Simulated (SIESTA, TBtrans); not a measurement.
## Green-function transport: 1,4-benzenedithiolate between adatoms on two Al(111) faces, 3 x 3 cell

Aim: how much does the transmission of 1,4-benzenedithiolate between adatoms on two Al(111) faces, 3 x 3 cell hang on the level of theory, and what does each level cost? The current runs along the third cell vector; the first and last atoms are layers of the leads.

Calculated with SIESTA 5.4.2 and TBtrans 5.4.2; PBE, numerical atomic orbitals (DZP), PseudoDojo norm-conserving files converted to PSML; other levels are named step by step, in the first sound run; inputs show where later runs differ.

## 1. Set-up

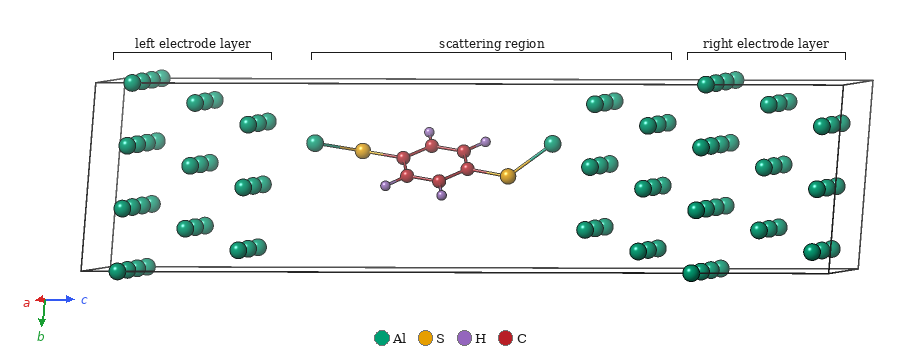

The starting structure, seen from the side, with the c axis across the page (aluminium teal, sulfur orange, hydrogen purple, carbon red). Some periodic images of atoms are drawn too.

The cell holds 86 atoms: 74 Al, 2 S, 4 H and 6 C. Cell: a = 8.570 Å, b = 8.570 Å, c = 30.082 Å, α = 90.0°, β = 90.0°, γ = 60.0°. Regions: left electrode layer, 27 atoms (27 Al); scattering region, 32 atoms (20 Al, 2 S, 4 H and 6 C); right electrode layer, 27 atoms (27 Al). The structure's axis is c.

As a file:

```xyz
86
Lattice="8.5701 0.0000 0.0000 4.2851 7.4220 0.0000 0.0000 0.0000 30.0815" Properties=species:S:1:pos:R:3 pbc="T T T"
Al    0.0000    0.0000    1.1662
Al    1.4284    2.4740    1.1662
Al    2.8567    4.9480    1.1662
Al    2.8567    0.0000    1.1662
Al    4.2851    2.4740    1.1662
Al    5.7134    4.9480    1.1662
Al    5.7134    0.0000    1.1662
Al    7.1418    2.4740    1.1662
Al    8.5701    4.9480    1.1662
Al    1.4284    0.8247    3.4987
Al    2.8567    3.2986    3.4987
Al    4.2851    5.7726    3.4987
Al    4.2851    0.8247    3.4987
Al    5.7134    3.2986    3.4987
Al    7.1418    5.7726    3.4987
Al    7.1418    0.8247    3.4987
Al    8.5701    3.2986    3.4987
Al    9.9985    5.7726    3.4987
Al    2.8567    1.6493    5.8312
Al    4.2851    4.1233    5.8312
Al    5.7134    6.5973    5.8312
Al    5.7134    1.6493    5.8312
Al    7.1418    4.1233    5.8312
Al    8.5701    6.5973    5.8312
Al    8.5701    1.6493    5.8312
Al    9.9985    4.1233    5.8312
Al   11.4268    6.5973    5.8312
Al    4.2851    2.4740    7.9305
S     2.9851    2.8083    9.6735
H     5.2819    4.1441   10.8986
C     3.4608    3.0706   11.3671
C     4.6358    3.7570   11.6825
H     1.7153    2.0803   12.1709
C     2.6406    2.6052   12.3977
C     4.9936    3.9637   13.0188
H     5.9109    4.5027   13.2456
C     2.9986    2.8117   13.7340
C     4.1805    3.4861   14.0495
H     2.3403    2.4457   14.5180
S     4.6455    3.7669   15.7430
Al    4.2851    2.4740   17.4861
Al    1.4284    0.8247   19.5853
Al    2.8567    3.2986   19.5853
Al    4.2851    5.7726   19.5853
Al    4.2851    0.8247   19.5853
Al    5.7134    3.2986   19.5853
Al    7.1418    5.7726   19.5853
Al    7.1418    0.8247   19.5853
Al    8.5701    3.2986   19.5853
Al    9.9985    5.7726   19.5853
Al    2.8567    1.6493   21.9178
Al    4.2851    4.1233   21.9178
Al    5.7134    6.5973   21.9178
Al    5.7134    1.6493   21.9178
Al    7.1418    4.1233   21.9178
Al    8.5701    6.5973   21.9178
Al    8.5701    1.6493   21.9178
Al    9.9985    4.1233   21.9178
Al   11.4268    6.5973   21.9178
Al    0.0000    0.0000   24.2503
Al    1.4284    2.4740   24.2503
Al    2.8567    4.9480   24.2503
Al    2.8567    0.0000   24.2503
Al    4.2851    2.4740   24.2503
Al    5.7134    4.9480   24.2503
Al    5.7134    0.0000   24.2503
Al    7.1418    2.4740   24.2503
Al    8.5701    4.9480   24.2503
Al    1.4284    0.8247   26.5828
Al    2.8567    3.2986   26.5828
Al    4.2851    5.7726   26.5828
Al    4.2851    0.8247   26.5828
Al    5.7134    3.2986   26.5828
Al    7.1418    5.7726   26.5828
Al    7.1418    0.8247   26.5828
Al    8.5701    3.2986   26.5828
Al    9.9985    5.7726   26.5828
Al    2.8567    1.6493   28.9153
Al    4.2851    4.1233   28.9153
Al    5.7134    6.5973   28.9153
Al    5.7134    1.6493   28.9153
Al    7.1418    4.1233   28.9153
Al    8.5701    6.5973   28.9153
Al    8.5701    1.6493   28.9153
Al    9.9985    4.1233   28.9153
Al   11.4268    6.5973   28.9153
```

## 2. Bulk run of the lead

The half-infinite leads enter through self-energies, which come from the Hamiltonian of one bulk principal layer. This run also gives the lead's Fermi level, to which the junction is matched.

File ELEC.fdf:

```
SystemLabel ELEC
NumberOfAtoms 27
NumberOfSpecies 4
%block ChemicalSpeciesLabel
  1 13 Al
  2 16 S
  3 1 H
  4 6 C
%endblock ChemicalSpeciesLabel
LatticeConstant 1.0 Ang
%block LatticeVectors
  8.570134 0.000000 0.000000
  4.285067 7.421954 0.000000
  0.000000 0.000000 6.997485
%endblock LatticeVectors
AtomicCoordinatesFormat Ang
%block AtomicCoordinatesAndAtomicSpecies
  0.000000 0.000000 1.166248 1
  1.428356 2.473985 1.166248 1
  2.856711 4.947969 1.166248 1
  2.856711 0.000000 1.166248 1
  4.285067 2.473985 1.166248 1
  5.713423 4.947969 1.166248 1
  5.713423 0.000000 1.166248 1
  7.141778 2.473985 1.166248 1
  8.570134 4.947969 1.166248 1
  1.428356 0.824662 3.498743 1
  2.856711 3.298646 3.498743 1
  4.285067 5.772631 3.498743 1
  4.285067 0.824662 3.498743 1
  5.713423 3.298646 3.498743 1
  7.141778 5.772631 3.498743 1
  7.141778 0.824662 3.498743 1
  8.570134 3.298646 3.498743 1
  9.998490 5.772631 3.498743 1
  2.856711 1.649323 5.831238 1
  4.285067 4.123308 5.831238 1
  5.713423 6.597292 5.831238 1
  5.713423 1.649323 5.831238 1
  7.141778 4.123308 5.831238 1
  8.570134 6.597292 5.831238 1
  8.570134 1.649323 5.831238 1
  9.998490 4.123308 5.831238 1
  11.426846 6.597292 5.831238 1
%endblock AtomicCoordinatesAndAtomicSpecies
XC.Functional GGA
XC.Authors PBE
PAO.BasisSize DZP
PAO.EnergyShift 0.01 Ry
PAO.SplitNorm 0.15
Mesh.Cutoff 250 Ry
ElectronicTemperature 300 K
Spin non-polarized
MaxSCFIterations 200
SCF.MustConverge true
SCF.DM.Tolerance 0.0001
SCF.H.Tolerance 0.001 eV
SCF.Mixer.Method Pulay
SCF.Mixer.Weight 0.05
SCF.Mixer.History 10
WriteMullikenPop 1
%block kgrid.MonkhorstPack
  4 0 0 0.0
  0 4 0 0.0
  0 0 14 0.0
%endblock kgrid.MonkhorstPack
Diag.ParallelOverK true
TS.HS.Save true
TS.DE.Save true
```

Command:

```bash
$ OMP_NUM_THREADS=1 mpirun -n 4 siesta ELEC.fdf > dzp.lead.out
```

The program printed:

```text
[set-up: chosen lines alone; mixer, timer, moment and ruler lines and repeats of a warning are left out throughout]
                           *  WELCOME TO SIESTA  *
reinit: Reading from file ELEC.fdf
reinit: System Label: ELEC
%block PAO.Basis                 # Define Basis set
# WARNING: This information might be incomplete!
Al                    2                    # Species label, number of l-shells
 n=3   0   2                         # n, l, Nzeta
   6.130      4.449
   1.000      1.000
 n=3   1   2 P   1                   # n, l, Nzeta, Polarization, NzetaPol
   7.969      5.883
   1.000      1.000
S                     2                    # Species label, number of l-shells
 n=3   0   2                         # n, l, Nzeta
   4.449      3.085
   1.000      1.000
 n=3   1   2 P   1                   # n, l, Nzeta, Polarization, NzetaPol
   5.501      3.851
   1.000      1.000
H                     1                    # Species label, number of l-shells
 n=1   0   2 P   1                   # n, l, Nzeta, Polarization, NzetaPol
   5.233      3.529
   1.000      1.000
C                     2                    # Species label, number of l-shells
 n=2   0   2                         # n, l, Nzeta
   4.484      3.048
   1.000      1.000
 n=2   1   2 P   1                   # n, l, Nzeta, Polarization, NzetaPol
   5.436      3.692
   1.000      1.000
%endblock PAO.Basis
siesta: System type = bulk
initatomlists: Number of atoms, orbitals, and projectors:     27   351   486
redata: Spin configuration                          = none
redata: Mesh Cutoff                                 =   250.0000 Ry
redata: Max. number of SCF Iter                     =      200
Total number of electrons:    81.000000
siesta: k-grid: Number of k-points = 124
Attempting to read DM from file... Failed...
InitMesh: MESH = 72 x 72 x 72 = 373248
InitMesh: Mesh cutoff (required, used) =   250.000   260.094 Ry
[...]
iscf     Eharris(eV)        E_KS(eV)     FreeEng(eV)     dDmax    Ef(eV) dHmax(eV)
   scf:    1    -1623.557224    -1700.601497    -1700.622582  1.646963 -4.659080  0.067453
   scf:    2    -1700.607585    -1700.604543    -1700.625588  0.001815 -4.660932  0.063900
   scf:    3    -1700.657862    -1700.631832    -1700.652139  0.031137 -4.695074  0.000674
   scf:    4    -1700.631819    -1700.631825    -1700.652141  0.000165 -4.694970  0.000379
   scf:    5    -1700.631820    -1700.631823    -1700.652142  0.000047 -4.695110  0.000053
SCF Convergence by DM+H criterion
max |DM_out - DM_in|         :     0.0000470320
max |H_out - H_in|      (eV) :     0.0000531692
SCF cycle converged after 5 iterations
[...]
siesta: E_KS(eV) =            -1700.6318
[...]
Max    0.000020    constrained
[...]
siesta: Final energy (eV):
siesta:  Band Struct. =    -738.589939
siesta:       Kinetic =     623.698105
siesta:       Hartree =       2.572968
siesta:         Edftu =       0.000000
siesta:       Eso     =       0.000000
siesta:    Ext. field =       0.000000
siesta:         Exch. =    -678.905535
siesta:         Corr. =    -116.845313
siesta:     Bulk bias =       0.000000
siesta:   Exch.-corr. =    -795.750847
siesta:  Ion-electron =    -570.476854
siesta:       Ion-ion =    -960.675194
siesta:       Ekinion =       0.000000
siesta: D3 dispersion =       0.000000
siesta:         Total =   -1700.631823
siesta:         Fermi =      -4.695110
[...]
WARNING: BASIS_ENTHALPY and BASIS_HARRIS_ENTHALPY files are deprecated. They will be removed in future releases.
[...]
Mulliken Atomic Populations:
Atom #   charge [q] valence [e]  Species
     1     0.000001    2.999999  Al
     2    -0.000001    3.000001  Al
     3    -0.000001    3.000001  Al
     4     0.000002    2.999998  Al
     5    -0.000000    3.000000  Al
     6    -0.000001    3.000001  Al
     7     0.000002    2.999998  Al
     8    -0.000001    3.000001  Al
     9     0.000000    3.000000  Al
    10     0.000000    3.000000  Al
    11    -0.000001    3.000001  Al
    12     0.000000    3.000000  Al
    13     0.000001    2.999999  Al
    14    -0.000001    3.000001  Al
    15     0.000000    3.000000  Al
    16     0.000001    2.999999  Al
    17    -0.000001    3.000001  Al
    18     0.000001    2.999999  Al
    19     0.000000    3.000000  Al
    20    -0.000002    3.000002  Al
    21    -0.000000    3.000000  Al
    22     0.000000    3.000000  Al
    23    -0.000001    3.000001  Al
    24     0.000002    2.999998  Al
    25     0.000000    3.000000  Al
    26    -0.000001    3.000001  Al
    27     0.000000    3.000000  Al
--------------------
 Total    -0.000000
[...]
Job completed
Job completed
```

Wall time 53 s (4 MPI ranks of Arm Neoverse V2, shared host); peak memory 1.5 GiB.

This step gave:

```
free energy                                    : -1700.6521 eV
Fermi energy                                   : -4.695 eV
orbitals                                       : 351
largest coupling past the next principal layer : 1.08e-7 eV
```

SIESTA lists orbital radii in bohr. The longest on the lead's atoms, 7.97 bohr, is 4.22 Å, so two such orbitals overlap up to 8.43 Å; the nearest atoms of layers two apart are 9.47 Å apart. The projectors of the pseudopotentials let the Hamiltonian reach a little farther than the overlap.

The open system couples each principal layer to its neighbours alone. The stored Hamiltonian's elements past the next layer are 1.1e-7 eV at most, small enough to leave out.

## 3. Self-consistent junction, 0 V, case PBE, DZP

This step: PBE, numerical atomic orbitals (DZP), PseudoDojo norm-conserving files converted to PSML; periodic run of the junction (SIESTA 5.4.2).

The junction runs as a periodic cell, and its Hamiltonian is saved for the transmission.

File DEV.fdf:

```
SystemLabel DEV
NumberOfAtoms 86
NumberOfSpecies 4
%block ChemicalSpeciesLabel
  1 13 Al
  2 16 S
  3 1 H
  4 6 C
%endblock ChemicalSpeciesLabel
LatticeConstant 1.0 Ang
%block LatticeVectors
  8.570134 0.000000 0.000000
  4.285067 7.421954 0.000000
  0.000000 0.000000 30.081538
%endblock LatticeVectors
AtomicCoordinatesFormat Ang
%block AtomicCoordinatesAndAtomicSpecies
  0.000000 0.000000 1.166248 1
  1.428356 2.473985 1.166248 1
  2.856711 4.947969 1.166248 1
  2.856711 0.000000 1.166248 1
  4.285067 2.473985 1.166248 1
  5.713423 4.947969 1.166248 1
  5.713423 0.000000 1.166248 1
  7.141778 2.473985 1.166248 1
  8.570134 4.947969 1.166248 1
  1.428356 0.824662 3.498743 1
  2.856711 3.298646 3.498743 1
  4.285067 5.772631 3.498743 1
  4.285067 0.824662 3.498743 1
  5.713423 3.298646 3.498743 1
  7.141778 5.772631 3.498743 1
  7.141778 0.824662 3.498743 1
  8.570134 3.298646 3.498743 1
  9.998490 5.772631 3.498743 1
  2.856711 1.649323 5.831238 1
  4.285067 4.123308 5.831238 1
  5.713423 6.597292 5.831238 1
  5.713423 1.649323 5.831238 1
  7.141778 4.123308 5.831238 1
  8.570134 6.597292 5.831238 1
  8.570134 1.649323 5.831238 1
  9.998490 4.123308 5.831238 1
  11.426846 6.597292 5.831238 1
  4.285067 2.473985 7.930483 1
  2.985106 2.808260 9.673550 2
  5.281888 4.144082 10.898573 3
  3.460813 3.070622 11.367055 4
  4.635805 3.756992 11.682501 4
  1.715264 2.080296 12.170902 3
  2.640632 2.605172 12.397702 4
  4.993634 3.963719 13.018846 4
  5.910860 4.502695 13.245646 3
  2.998570 2.811708 13.734047 4
  4.180463 3.486126 14.049493 4
  2.340308 2.445712 14.517975 3
  4.645522 3.766932 15.742998 2
  4.285067 2.473985 17.486065 1
  1.428356 0.824662 19.585310 1
  2.856711 3.298646 19.585310 1
  4.285067 5.772631 19.585310 1
  4.285067 0.824662 19.585310 1
  5.713423 3.298646 19.585310 1
  7.141778 5.772631 19.585310 1
  7.141778 0.824662 19.585310 1
  8.570134 3.298646 19.585310 1
  9.998490 5.772631 19.585310 1
  2.856711 1.649323 21.917805 1
  4.285067 4.123308 21.917805 1
  5.713423 6.597292 21.917805 1
  5.713423 1.649323 21.917805 1
  7.141778 4.123308 21.917805 1
  8.570134 6.597292 21.917805 1
  8.570134 1.649323 21.917805 1
  9.998490 4.123308 21.917805 1
  11.426846 6.597292 21.917805 1
  0.000000 0.000000 24.250300 1
  1.428356 2.473985 24.250300 1
  2.856711 4.947969 24.250300 1
  2.856711 0.000000 24.250300 1
  4.285067 2.473985 24.250300 1
  5.713423 4.947969 24.250300 1
  5.713423 0.000000 24.250300 1
  7.141778 2.473985 24.250300 1
  8.570134 4.947969 24.250300 1
  1.428356 0.824662 26.582795 1
  2.856711 3.298646 26.582795 1
  4.285067 5.772631 26.582795 1
  4.285067 0.824662 26.582795 1
  5.713423 3.298646 26.582795 1
  7.141778 5.772631 26.582795 1
  7.141778 0.824662 26.582795 1
  8.570134 3.298646 26.582795 1
  9.998490 5.772631 26.582795 1
  2.856711 1.649323 28.915290 1
  4.285067 4.123308 28.915290 1
  5.713423 6.597292 28.915290 1
  5.713423 1.649323 28.915290 1
  7.141778 4.123308 28.915290 1
  8.570134 6.597292 28.915290 1
  8.570134 1.649323 28.915290 1
  9.998490 4.123308 28.915290 1
  11.426846 6.597292 28.915290 1
%endblock AtomicCoordinatesAndAtomicSpecies
XC.Functional GGA
XC.Authors PBE
PAO.BasisSize DZP
PAO.EnergyShift 0.01 Ry
PAO.SplitNorm 0.15
Mesh.Cutoff 250 Ry
ElectronicTemperature 300 K
Spin non-polarized
MaxSCFIterations 200
SCF.MustConverge true
SCF.DM.Tolerance 0.0001
SCF.H.Tolerance 0.001 eV
SCF.Mixer.Method Pulay
SCF.Mixer.Weight 0.05
SCF.Mixer.History 10
WriteMullikenPop 1
%block kgrid.MonkhorstPack
  4 0 0 0.0
  0 4 0 0.0
  0 0 2 0.0
%endblock kgrid.MonkhorstPack
%block TS.Elecs
  Left
  Right
%endblock TS.Elecs
%block TS.Elec.Left
  HS ELEC.TSHS
  DM-init bulk
  chemical-potential Left
  semi-inf-direction -A3
  electrode-position 1
  bulk true
  Eta 0.0001 eV
  Out-of-core false
  tbt.Out-of-core false
%endblock TS.Elec.Left
%block TS.Elec.Right
  HS ELEC.TSHS
  DM-init bulk
  chemical-potential Right
  semi-inf-direction +A3
  electrode-position end -1
  bulk true
  Eta 0.0001 eV
  Out-of-core false
  tbt.Out-of-core false
%endblock TS.Elec.Right
%block TS.ChemPots
  Left
  Right
%endblock TS.ChemPots
%block TS.ChemPot.Left
  mu V/2
  contour.eq
    begin
      C-Left
      T-Left
    end
%endblock TS.ChemPot.Left
%block TS.Contour.C-Left
  part circle
  from -40.0 eV + V/2 to -10 kT + V/2
  points 25
  method g-legendre
%endblock TS.Contour.C-Left
%block TS.Contour.T-Left
  part tail
  from prev to inf
  points 10
  method g-fermi
%endblock TS.Contour.T-Left
%block TS.ChemPot.Right
  mu -V/2
  contour.eq
    begin
      C-Right
      T-Right
    end
%endblock TS.ChemPot.Right
%block TS.Contour.C-Right
  part circle
  from -40.0 eV - V/2 to -10 kT - V/2
  points 25
  method g-legendre
%endblock TS.Contour.C-Right
%block TS.Contour.T-Right
  part tail
  from prev to inf
  points 10
  method g-fermi
%endblock TS.Contour.T-Right
TS.Elecs.Neglect.Principal true
TS.Contours.Eq.Pole 2.5 eV
%block TS.Contours.nEq
  neq
%endblock TS.Contours.nEq
%block TS.Contour.nEq.neq
  part line
  from -|V|/2 - 5 kT to |V|/2 + 5 kT
  delta 0.02 eV
  method mid-rule
%endblock TS.Contour.nEq.neq
SaveElectrostaticPotential true
DM.UseSaveDM true
SolutionMethod diagon
TS.HS.Save true
```

Command:

```bash
$ OMP_NUM_THREADS=1 mpirun -n 4 siesta DEV.fdf > dzp.scf0.out
```

The program printed:

```text
[set-up: chosen lines alone; mixer, timer, moment and ruler lines and repeats of a warning are left out throughout]
                           *  WELCOME TO SIESTA  *
reinit: Reading from file DEV.fdf
reinit: System Label: DEV
# WARNING: This information might be incomplete!
siesta: System type = bulk
initatomlists: Number of atoms, orbitals, and projectors:     86  1086  1436
redata: Spin configuration                          = none
redata: Mesh Cutoff                                 =   250.0000 Ry
redata: Max. number of SCF Iter                     =      200
Total number of electrons:   262.000000
siesta: k-grid: Number of k-points = 23
Attempting to read DM from file... Failed...
InitMesh: MESH = 72 x 72 x 288 = 1492992
InitMesh: Mesh cutoff (required, used) =   250.000   253.330 Ry
[...]
iscf     Eharris(eV)        E_KS(eV)     FreeEng(eV)     dDmax    Ef(eV) dHmax(eV)
   scf:    1    -6076.007525    -6283.407882    -6283.469216  1.923282 -4.603082  8.911060
   scf:    2    -6233.200511    -6280.917162    -6280.987648  0.036536 -4.450545 11.826486
   scf:    3    -6295.309930    -6295.197990    -6295.254010  0.013922 -4.510309  4.929748
   scf:    4    -6296.782038    -6296.136139    -6296.189386  0.015697 -4.487492  4.635127
   scf:    5    -6297.335067    -6297.215164    -6297.267533  0.055470 -4.497750  0.772078
   scf:    6    -6297.106688    -6297.284064    -6297.337960  0.003323 -4.486845  1.035214
   scf:    7    -6297.316437    -6297.303232    -6297.357318  0.001311 -4.485883  0.938405
   scf:    8    -6297.227543    -6297.353995    -6297.408153  0.008194 -4.485924  0.659697
   scf:    9    -6297.354818    -6297.363452    -6297.417429  0.007885 -4.456318  0.670701
   scf:   10    -6297.432230    -6297.418696    -6297.473599  0.001138 -4.457519  0.074983
   scf:   11    -6297.422460    -6297.421899    -6297.477086  0.002094 -4.456605  0.060843
   scf:   12    -6297.421081    -6297.422181    -6297.477300  0.000547 -4.457545  0.067750
   scf:   13    -6297.423435    -6297.422980    -6297.478170  0.000957 -4.456694  0.028553
   scf:   14    -6297.423291    -6297.423146    -6297.478354  0.000742 -4.456119  0.013374
   scf:   15    -6297.423176    -6297.423165    -6297.478381  0.000144 -4.455882  0.004816
   scf:   16    -6297.423179    -6297.423172    -6297.478395  0.000135 -4.455797  0.002915
   scf:   17    -6297.423180    -6297.423176    -6297.478411  0.000250 -4.455671  0.002058
   scf:   18    -6297.423184    -6297.423180    -6297.478411  0.000028 -4.455714  0.001405
   scf:   19    -6297.423175    -6297.423178    -6297.478413  0.000069 -4.455684  0.001076
   scf:   20    -6297.423173    -6297.423175    -6297.478414  0.000039 -4.455676  0.000755
SCF Convergence by DM+H criterion
max |DM_out - DM_in|         :     0.0000394535
max |H_out - H_in|      (eV) :     0.0007552956
SCF cycle converged after 20 iterations
[...]
siesta: E_KS(eV) =            -6297.4232
[...]
Max    1.276226    constrained
[...]
siesta: Final energy (eV):
siesta:  Band Struct. =   -2435.741560
siesta:       Kinetic =    2616.761252
siesta:       Hartree =   10619.377411
siesta:         Edftu =       0.000000
siesta:       Eso     =       0.000000
siesta:    Ext. field =       0.000000
siesta:         Exch. =   -2359.125066
siesta:         Corr. =    -361.163722
siesta:     Bulk bias =       0.000000
siesta:   Exch.-corr. =   -2720.288787
siesta:  Ion-electron =  -23538.856307
siesta:       Ion-ion =    6725.583255
siesta:       Ekinion =       0.000000
siesta: D3 dispersion =       0.000000
siesta:         Total =   -6297.423175
siesta:         Fermi =      -4.455676
[...]
WARNING: BASIS_ENTHALPY and BASIS_HARRIS_ENTHALPY files are deprecated. They will be removed in future releases.
[...]
dhscf: Vacuum level (max, mean) =   -0.330009   -0.512513 eV
[...]
Job completed
Job completed
```

Elapsed: 12 min, on 4 MPI ranks; peak memory 2.4 GiB.

Numbers from this step:

```
free energy  : -6297.4784 eV
Fermi energy : -4.456 eV
orbitals     : 1086
lead step    : 0.3657 eV
```

This run is periodic; the leads' self-energies come in only at the next step. Counted from each run's Fermi level, the end layer's on-site energies lie 0.37 eV from those of the bulk electrode, which is much: features of T(E) can be displaced by as much. The largest force on an atom between the electrode layers is 1.3 eV/Å, so this geometry lies well off its minimum at this level.

(Continued in part 2 of 2.)

[Logs are printed without paths, hosts, clocks, repeated set-up lines and the standing remarks that a program may print on its own settings, such as how far it seeks lower states.]

[Hosts, paths, dates, database ids (printed as entryN), source tags and the programs' standing remarks are cut or masked in the printed files.]

[The hand estimate by Mott's formula is printed only where it lies within 25 % of the full integral.]
